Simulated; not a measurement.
# WSi2N4 bilayer, AB: dipole of the cell against applied field, fitted and tested on a withheld row

System: WSi2N4 bilayer, AB, 8 N, 4 Si and 2 W in the cell. Cell as run: a = 2.889, b = 2.889, c = 35.042 Å, angles 90.0, 90.0, 120.0°, 14 atoms. From the study “WSi2N4 bilayer (AB) in a perpendicular field”.

Method: plane-wave DFT, PBE-D4, built-in PAW; response to a field along the normal, atoms held. The program's warnings: xc potential rough in thin density. Semilocal functionals give gaps that are too small, and excitons are not included. The field series itself is without spin-orbit coupling. The outer anions sit over the metal atoms, one of several polytypes of such layers and not the lowest for every compound.

Results; the value marked ? is withheld:

```tsv
applied field (V/Å)	dipole of the cell (e·Å)
-0.25	-0.1497
-0.03	-0.0127
0	0.0060
0.03	0.0246
0.15	?
0.25	0.1617
```

Fit the rows given and predict the dipole of the cell at applied field = 0.15 V/Å.

**Law.** In a weak field the induced dipole is proportional to the field, so the points should lie on a straight line whose intercept is the permanent dipole. In symbols, p = c0 + c1 F, with dipole of the cell in e·Å.

**Fit.** Least squares on 5 rows: the means are 0 for F and 0.00598 for the value; the sums about the means are Sxx = 0.1268 and Sxy = 0.078969. So c1 = Sxy/Sxx = 0.622784 and c0 = 0.00598 − c1 × 0 = 0.00598.

```tsv
applied field (V/Å)	computed	fit	computed − fit
-0.25	-0.1497	-0.14972	0.00002
-0.03	-0.0127	-0.01270	0.00000
0	0.0060	0.00598	0.00002
0.03	0.0246	0.02466	-0.00006
0.25	0.1617	0.16168	0.00002
```

The slope, 0.623 e Å²/V, is the response of the cell; times 14.40 eV Å it is a polarisability volume α of 8.97 Å³. Over the cell's area of 7.228 Å², 4πα/A = 15.6 Å, which in a slab model is d (1 − 1/ε).

**Prediction.** At applied field = 0.15 V/Å the law predicts 0.09940 e·Å. The computed value is 0.0994 e·Å, within one unit of its last digit of the prediction. The row lies between fitted rows, so this is an interpolation. The miss is of the size of the rounding of the printed values.

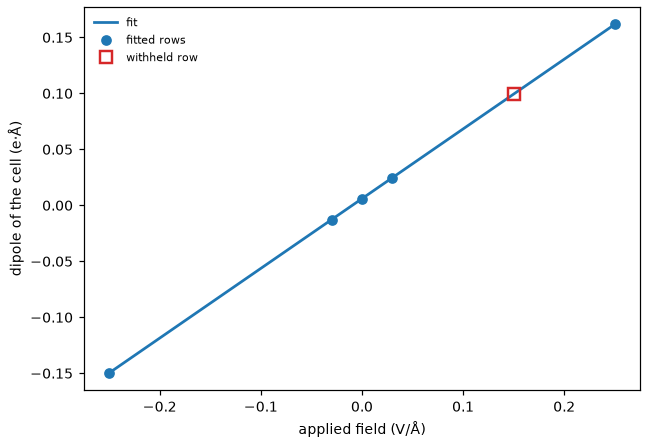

The rows, the fitted law and the withheld row.

Measured cost of this study's runs, whether or not they are used above (PBE-D4, Si2WN4, 14 atoms, k-mesh 18×18×1, cutoff 420 eV), all on 4 threads of Intel Xeon 6975P-C (Granite Rapids), shared host:

| run | runs | wall time |
| --- | --- | --- |
| SCF, bands and DOS | 2 | 41 to 42 s each |
| SCF and bands | 4 | 16 to 18 s each |

[Logs are printed without paths, hosts, clocks, repeated set-up lines and the standing remarks that a program may print on its own settings, such as how far it seeks lower states.]

[Hosts, paths, dates, database ids (printed as entryN), source tags and the programs' standing remarks are cut or masked in the printed files.]

[Maps of the electrostatic potential energy from the program leave out the sawtooth potential of an applied field or a dipole correction, so their vacuum need not be flat; planar profiles and work functions include it.]
